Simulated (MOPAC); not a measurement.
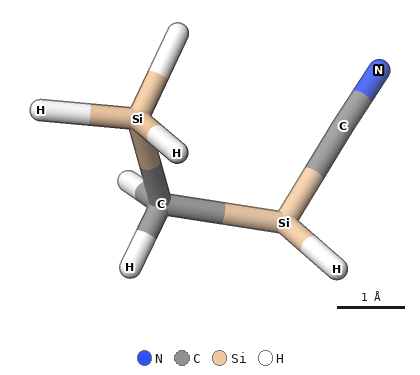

The structure (stick view, seen at a tilt). Bond lengths as drawn: C–H 1.09 Å, C–N 1.16 Å, C–Si 1.83 to 1.91 Å and H–Si 1.46 to 1.47 Å.

Run report: C$_{2}$H$_{6}$NSi$_{2}$ (charge −1), energy and gradient calculation

System: C$_{2}$H$_{6}$NSi$_{2}$, charge −1.
Method: PM6-D3H4, closed shell, dispersion D3H4, COSMO solvent ethanol (MOPAC 23.2.5).

The geometry is that of the parent species in another charge or spin state. The geometry comes from this level: GFN2-xTB.

**The input (mopac_ase.py)**
```python
from ase.calculators.mopac import MOPAC
from ase.io import read

mol = read("mol.xyz")
calc = MOPAC(label="job", method="PM6-D3H4", task="1SCF GRADIENTS EPS=24.9 DISP AUX(PRECISION=6) THREADS=1", charge=-1)
mol.calc = calc
energy = mol.get_potential_energy()
print("E =", round(energy, 6), "eV")
print("forces (eV/A):")
for sym, f in zip(mol.get_chemical_symbols(), mol.get_forces()):
    print(f"{sym:2s} {f[0]:10.5f} {f[1]:10.5f} {f[2]:10.5f}")
```

**File mol.xyz**
```
11

N      2.437080    -1.787410     1.714690
C      1.477410    -1.150970     1.623290
Si    -0.149640    -0.317200     1.574730
C     -0.971200    -0.295130    -0.126730
Si    -0.057770     0.771830    -1.423610
H     -0.177240     0.900730     2.370600
H     -1.993520     0.070990    -0.020230
H     -1.048980    -1.314210    -0.507730
H     -0.031040     2.153870    -0.937960
H     -0.787000     0.706380    -2.690220
H      1.301890     0.261110    -1.576830
```

Launch command:
```bash
export ASE_MOPAC_COMMAND="mopac PREFIX.mop > /dev/null 2>&1"
python mopac_ase.py
```

**Log**
```
E = -2.116011 eV
forces (eV/A):
N     0.92588   -0.72155    0.15438
C     0.50540    0.63264   -0.44065
Si   -2.35198   -1.38102    0.47886
C     1.49089    1.20208   -0.80748
Si   -0.72648   -0.83335    1.41255
H     0.45351    1.05624   -0.04688
H    -0.86039    0.51955    0.28046
H     0.13772   -0.92687   -0.23611
H     0.05622    0.45357   -0.10361
H    -0.07759    0.05731   -0.40800
H     0.44680   -0.05859   -0.28350
```

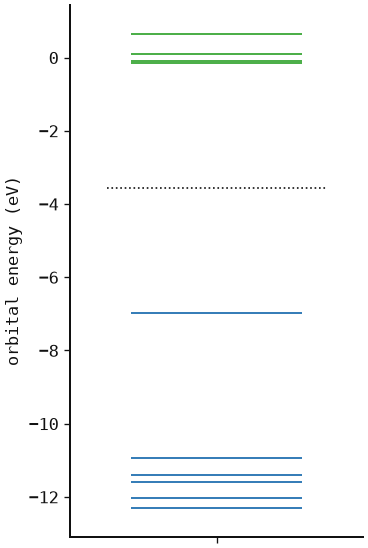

Orbital energies near the frontier; the dotted line parts filled from empty levels, and levels within 0.02 eV of each other stand side by side. Highest filled −6.98 eV, lowest empty −0.15 eV, 6.83 eV apart.

**Key numbers**

| quantity | value |
| --- | --- |
| outcome | converged |
| total energy | −24.054320 hartree |
| dispersion energy | −0.001509 hartree |
| heat of formation | −48.80 kcal/mol |
| basis functions | 36 |
| largest force | 2.769 eV/Å |
| HOMO | −6.98 eV |
| LUMO | −0.15 eV |
| hardware | 1 thread of Arm Neoverse N1, 16 GiB of memory available, shared host |
| wall time | 0.88 s |
| peak memory | 0.12 GiB |

**Notes**

MOPAC's energies along a path are heats of formation.
